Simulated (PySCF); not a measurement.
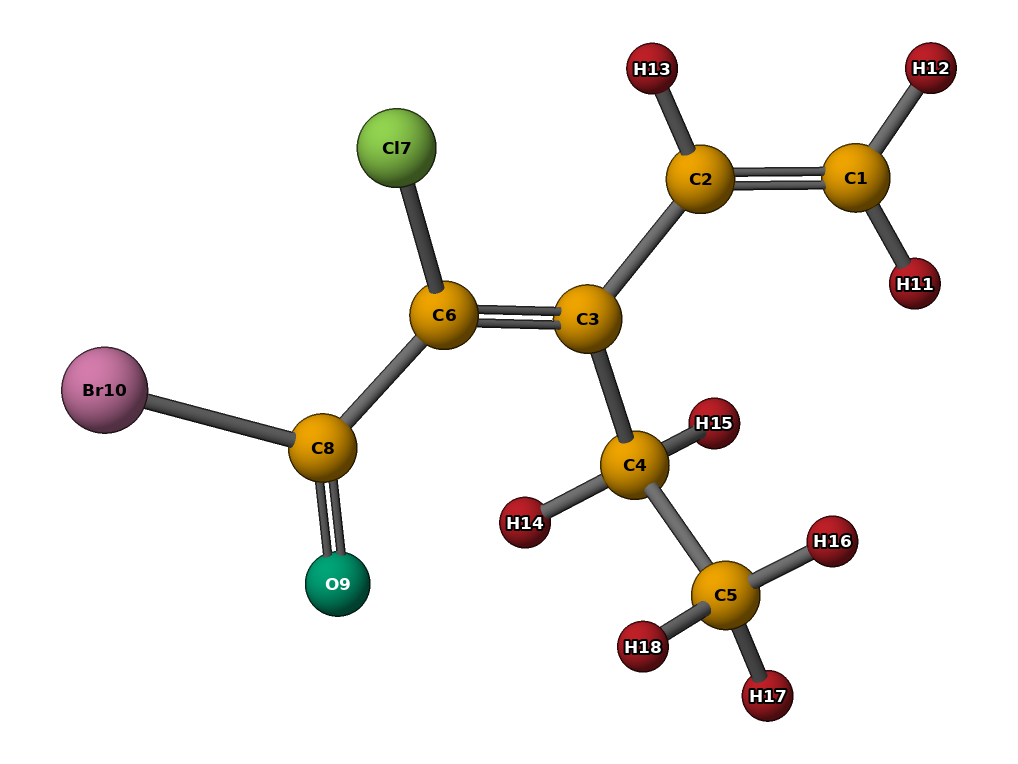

The questions are on IAO charges. The computed structure is the end point of a GFN2-xTB optimisation. No frequency run is at hand to confirm it as a minimum. Method: PBE0/pcSseg-1, gas phase (PySCF 2.14.0).

Q: Which atom carries the highest charge (most positive or least negative)?

A: C8 (0.30 e).

Q: And the lowest?

A: C5 (−0.41 e).

List the IAO charges.

| atom | value (e) |
| --- | --- |
| C1 | −0.27 |
| C2 | −0.15 |
| C3 | 0.07 |
| C4 | −0.26 |
| C5 | −0.41 |
| C6 | −0.10 |
| Cl7 | 0.00 |
| C8 | 0.30 |
| O9 | −0.35 |
| Br10 | −0.07 |
| H11 | 0.15 |
| H12 | 0.17 |
| H13 | 0.16 |
| H14 | 0.17 |
| H15 | 0.14 |
| H16 | 0.14 |
| H17 | 0.15 |
| H18 | 0.15 |

The geometry is semi-empirical. Around Br such bond lengths and angles can be off by a tenth of an ångström or more and by several degrees, and values that hang on the shape move with them.

The PBE0/pcSseg-1 NMR shielding run behind this (18 atoms in its input) needed 2.6 min (wall time) on one thread (processor not recorded).
